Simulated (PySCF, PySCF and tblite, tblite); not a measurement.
**C7H6N2O: a path driven as rotation about a bond, and NMR exchange**

Aim: the barrier and rate of rotation about a bond in C7H6N2O (`C#CC(=O)N(C)/C=C\C#N`), and what it does to NMR lines.

Programs: PySCF 2.14.0 with density-fitted response routines of our own, and tblite 0.8.0. All values are computed, except where a source is named. Atoms count from 0 throughout.

### Step 1. The starting structure

16 atoms, charge 0, multiplicity 1; geometry from: force field or distance geometry start.

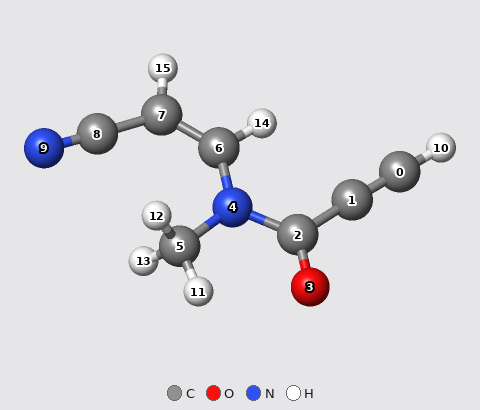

The starting geometry (carbon grey, oxygen red, nitrogen blue, hydrogen white), atoms numbered.

### Step 2. GFN2-xTB relaxation, start minimum

Job settings and geometry (Å):

```
{"job": {"xc": "GFN2-xTB", "basis": "xTB", "kind": "relax"}, "charge": 0, "multiplicity": 1}
C      3.507600    -0.487600    -0.170100
C      2.354400    -0.851400    -0.270700
C      1.002000    -1.340400    -0.377000
O      0.851000    -2.508600    -0.696100
N     -0.079900    -0.448100    -0.135700
C     -1.422000    -1.013100    -0.287500
C      0.113200     0.895200     0.201700
C     -0.769500     1.869600     0.467600
C     -2.185600     1.777000     0.448700
N     -3.353200     1.725100     0.443100
H      4.512100    -0.175400    -0.094200
H     -1.400100    -2.073600    -0.559400
H     -1.950500    -0.934700     0.680100
H     -1.949000    -0.481000    -1.078800
H      1.151400     1.207500     0.282800
H     -0.389800     2.848300     0.730200
```

Run with:

```
OMP_NUM_THREADS=1 python ens_run.py task.json out
```

This one command runs the whole study; its stages follow in the order run.

The log of the run:

```text
step      E/eV     max force
  0    -757.21613    2.428
  1    -757.14612    6.337
  2    -757.31454    0.950
  3    -757.33873    1.179
  4    -757.37175    1.051
  5    -757.40389    0.487
  6    -757.41319    0.281
  7    -757.42455    0.315
  8    -757.42939    0.255
  9    -757.43128    0.093
 10    -757.43212    0.072
 11    -757.43264    0.079
 12    -757.43306    0.050
 13    -757.43340    0.047
 14    -757.43368    0.045
 15    -757.43395    0.059
 16    -757.43428    0.056
 17    -757.43462    0.051
 18    -757.43490    0.045
 19    -757.43512    0.042
 20    -757.43534    0.040
 21    -757.43557    0.046
 22    -757.43574    0.042
 23    -757.43584    0.026
 24    -757.43591    0.016
 25    -757.43596    0.018
 26    -757.43599    0.014
 27    -757.43601    0.010
 28    -757.43602    0.009
 29    -757.43603    0.011
 30    -757.43604    0.010
 31    -757.43605    0.007
 32    -757.43605    0.007
 33    -757.43606    0.005
 34    -757.43606    0.005
 35    -757.43606    0.004
 36    -757.43606    0.003
```

Relaxing gained 0.220 eV and moved the atoms by 0.06 Å on average (rms).

### Step 3. Relaxed scan, rotation

Job settings and geometry (Å):

```
{"job": {"xc": "GFN2-xTB", "basis": "xTB", "coordinate": [["t", [7, 6, 4, 2], 0.25], ["t", [7, 6, 4, 5], 0.25], ["t", [14, 6, 4, 2], 0.25], ["t", [14, 6, 4, 5], 0.25]], "kind": "drive"}, "charge": 0, "multiplicity": 1}
C      3.468519    -0.479139    -0.170133
C      2.305201    -0.768601    -0.240732
C      0.979717    -1.320936    -0.379152
O      0.805538    -2.479975    -0.683623
N     -0.066010    -0.447593    -0.143197
C     -1.409813    -0.966344    -0.271733
C      0.149765     0.859032     0.199071
C     -0.769197     1.807296     0.452753
C     -2.166314     1.694124     0.429425
N     -3.315431     1.685122     0.432143
H      4.473348    -0.180970    -0.096467
H     -1.337190    -2.018427    -0.545382
H     -1.946891    -0.872299     0.672480
H     -1.955101    -0.425975    -1.046053
H      1.197111     1.125219     0.263823
H     -0.420850     2.798412     0.711586
```

The log of the run:

```text
point  coordinate     E/eV
  0    104.500     -757.40919
  1    119.200     -757.34502
  2    134.000     -757.24462
  3    149.100     -757.13621
  4    164.400     -757.05644
  5    180.000     -757.02758
  6    195.600     -757.07181
  7    210.700     -757.15806
  8    225.300     -757.22369
  9    239.800     -757.23529
 10    254.200     -757.18426
 11    268.900     -757.08385
```

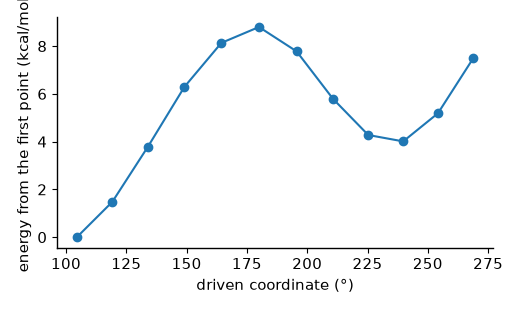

Energy along the scan.

### Step 4. Nudged elastic band, leg 1

Changed since step 3:

```diff
@@ -1,2 +1,2 @@
-{"job": {"xc": "GFN2-xTB", "basis": "xTB", "coordinate": [["t", [7, 6, 4, 2], 0.25], ["t", [7, 6, 4, 5], 0.25], ["t", [14, 6, 4, 2], 0.25], ["t", [14, 6, 4, 5], 0.25]], "kind": "drive"}, "charge": 0, "multiplicity": 1}
+{"job": {"xc": "GFN2-xTB", "basis": "xTB", "kind": "neb"}, "charge": 0, "multiplicity": 1}
 C      3.468519    -0.479139    -0.170133
```

The log of the run:

```text
image   E - E0 / eV
  0       0.0000
  1       0.0690
  2       0.2029
  3       0.3655
  4       0.3982
  5       0.2699
  6       0.1964
```

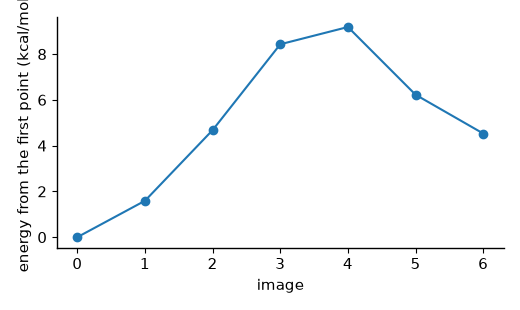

Energy along the band.

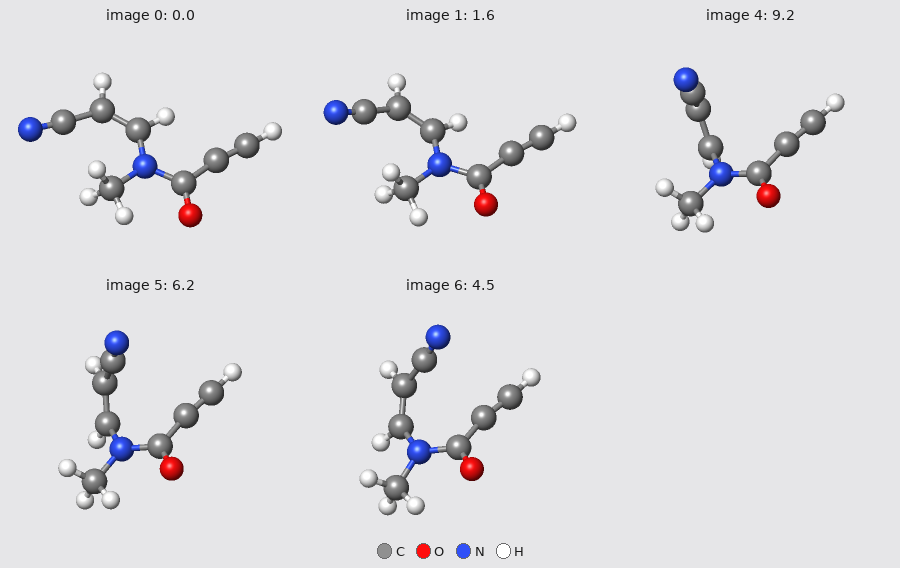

Images along the band, with energies in kcal/mol.

### Step 5. Saddle search, leg 1

Job settings and geometry (Å):

```
{"job": {"xc": "GFN2-xTB", "basis": "xTB", "kind": "saddle"}, "charge": 0, "multiplicity": 1}
C      2.935853    -0.120047     0.717027
C      1.869630    -0.582975     0.419767
C      0.662158    -1.282308     0.042624
O      0.527108    -2.479951     0.158875
N     -0.282644    -0.468676    -0.512891
C     -1.515490    -1.027596    -1.019790
C     -0.114821     0.922219    -0.631239
C     -0.332211     1.769121     0.376471
C     -0.830150     1.345381     1.625521
N     -1.298656     1.017917     2.618680
H      3.855454     0.313544     0.981617
H     -1.444723    -2.111165    -0.935212
H     -2.361746    -0.672262    -0.426850
H     -1.660705    -0.744683    -2.064367
H      0.175570     1.288015    -1.611935
H     -0.184628     2.833465     0.261704
```

The log of the run:

```text
step      E/eV     max force
  0    -757.03788   0.0533
  1    -757.03120   0.0761
  2    -757.02712   0.1302
  3    -757.02754   0.0906
  4    -757.02772   0.0183
  5    -757.02774   0.0178
  6    -757.02775   0.0000
lowest wavenumbers (cm-1): -78.7 61.6 83.2 109.3 145.1 168.3
```

Point group C1; 1 imaginary mode, 79i cm⁻¹, carried by C5, N9, C8, C6. Steps downhill from it reached both ends.

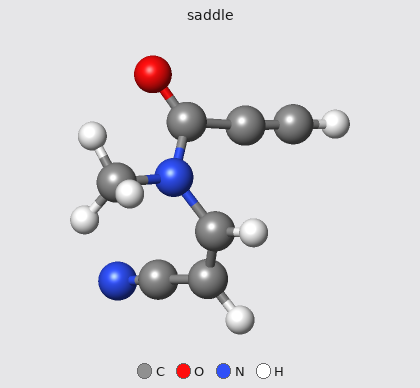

The saddle point.

### Step 6. Saddle search, other pyramid

Job settings and geometry (Å):

```
{"job": {"xc": "GFN2-xTB", "basis": "xTB", "kind": "saddle"}, "charge": 0, "multiplicity": 1}
C     -3.258265     0.586984    -1.826006
C     -2.394435    -0.123535    -1.392355
C     -1.426040    -1.068869    -0.883127
O     -1.639076    -2.256820    -0.785863
N     -0.253548    -0.477625    -0.514770
C      0.833921    -1.275155     0.007021
C     -0.053516     0.913841    -0.613598
C     -0.384311     1.768773     0.354818
C     -0.958889     1.354914     1.574146
N     -1.441688     1.030505     2.561433
H     -4.000904     1.226218    -2.204859
H      0.484083    -2.305354     0.060357
H      1.701330    -1.219179    -0.654562
H      1.116206    -0.930380     1.004393
H      0.376184     1.272694    -1.544744
H     -0.230473     2.832684     0.243397
```

The log of the run:

```text
step      E/eV     max force
  0    -757.02414   0.1528
  1    -757.02697   0.1535
  2    -757.02725   0.0880
  3    -757.02762   0.0269
  4    -757.02766   0.0875
  5    -757.02773   0.0492
  6    -757.02775   0.0010
lowest wavenumbers (cm-1): -78.7 61.6 83.2 109.2 145.1 168.4
```

Point group C1; 1 imaginary mode, 79i cm⁻¹, carried by C5, N9, C8, C6. It was not shown to link both ends.

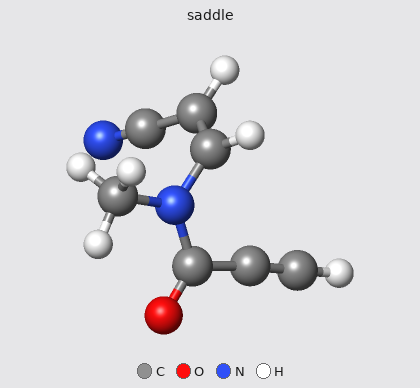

The saddle point.

### Step 7. Shieldings, start: PBE0/pcSseg-1

Job settings and geometry (Å):

```
{"job": {"kind": "nmr", "xc": "PBE0", "basis": "pcSseg-1", "pop": false}, "charge": 0, "multiplicity": 1}
C      3.468519    -0.479139    -0.170133
C      2.305201    -0.768601    -0.240732
C      0.979717    -1.320936    -0.379152
O      0.805538    -2.479975    -0.683623
N     -0.066010    -0.447593    -0.143197
C     -1.409813    -0.966344    -0.271733
C      0.149765     0.859032     0.199071
C     -0.769197     1.807296     0.452753
C     -2.166314     1.694124     0.429425
N     -3.315431     1.685122     0.432143
H      4.473348    -0.180970    -0.096467
H     -1.337190    -2.018427    -0.545382
H     -1.946891    -0.872299     0.672480
H     -1.955101    -0.425975    -1.046053
H      1.197111     1.125219     0.263823
H     -0.420850     2.798412     0.711586
```

The log of the run:

```text
coarse grid: 14536 points
cycle   1  E = -454.1320991262  dE =  1.904e+00  |g| = 9.712e-01  |ddm| = 4.004e+00
cycle   2  E = -453.1888759576  dE =  9.432e-01  |g| = 2.342e+00  |ddm| = 3.714e+00
cycle   3  E = -454.3244526642  dE = -1.136e+00  |g| = 1.855e-01  |ddm| = 2.890e+00
cycle   4  E = -454.3310102548  dE = -6.558e-03  |g| = 1.032e-01  |ddm| = 2.809e-01
cycle   5  E = -454.3331039489  dE = -2.094e-03  |g| = 3.738e-02  |ddm| = 1.112e-01
cycle   6  E = -454.3333862930  dE = -2.823e-04  |g| = 1.572e-02  |ddm| = 3.893e-02
cycle   7  E = -454.3334395208  dE = -5.323e-05  |g| = 3.445e-03  |ddm| = 1.209e-02
cycle   8  E = -454.3334420654  dE = -2.545e-06  |g| = 1.176e-03  |ddm| = 4.224e-03
final grid: 143880 points
cycle   9  E = -454.4019011197  dE = -3.557e-05  |g| = 1.222e-02  |ddm| = 5.047e-02
cycle  10  E = -454.4018080456  dE =  9.307e-05  |g| = 2.506e-02  |ddm| = 3.494e-02
cycle  11  E = -454.4019308115  dE = -1.228e-04  |g| = 2.347e-03  |ddm| = 2.501e-02
cycle  12  E = -454.4019319165  dE = -1.105e-06  |g| = 4.706e-04  |ddm| = 2.020e-03
cycle  13  E = -454.4019319456  dE = -2.906e-08  |g| = 3.077e-04  |ddm| = 5.737e-04
cycle  14  E = -454.4019319667  dE = -2.112e-08  |g| = 8.045e-05  |ddm| = 2.758e-04
cycle  15  E = -454.4019319681  dE = -1.431e-09  |g| = 1.863e-05  |ddm| = 7.808e-05
cycle  16  E = -454.4019319682  dE = -6.264e-11  |g| = 1.002e-05  |ddm| = 2.381e-05
converged SCF energy = -454.4019319682

GIAO shielding tensors (ppm)
atom      isotropic    diamagn.    paramagn.     s11        s22        s33       span
  0 C       92.961     257.322    -164.361     31.460     33.113    214.309    182.849
  1 C      109.543     259.635    -150.091      9.616     20.885    298.129    288.514
  2 C       31.512     240.712    -209.200    -61.274     75.845     79.966    141.240
  3 O     -148.978     396.736    -545.714   -519.591   -255.848    328.506    848.097
  4 N       85.455     336.587    -251.133    -11.347     99.734    167.977    179.324
  5 C      156.255     248.069     -91.814    131.400    161.759    175.606     44.206
  6 C       37.162     252.843    -215.681    -68.390     41.254    138.623    207.013
  7 C      108.170     254.545    -146.376     38.082    120.548    165.880    127.798
  8 C       63.660     259.320    -195.660    -52.680    -46.287    289.946    342.626
  9 N      -56.353     339.649    -396.002   -221.180   -172.377    224.498    445.677
 10 H       28.814      32.892      -4.077     24.489     25.037     36.917     12.428
 11 H       26.700      30.500      -3.799     21.349     27.616     31.136      9.788
 12 H       28.313      31.524      -3.211     24.065     26.701     34.172     10.107
 13 H       28.320      31.434      -3.115     24.082     26.686     34.191     10.110
 14 H       23.876      32.268      -8.392     19.711     21.809     30.109     10.398
 15 H       27.120      27.816      -0.696     22.642     28.565     30.153      7.511
```

It took 16 s on 1 thread of AMD EPYC 9R45, shared host; peak memory 0.92 GiB.

In short: HOMO -7.30 eV, LUMO -2.08 eV; dipole 4.63 D.

[end of part 1 of 2]
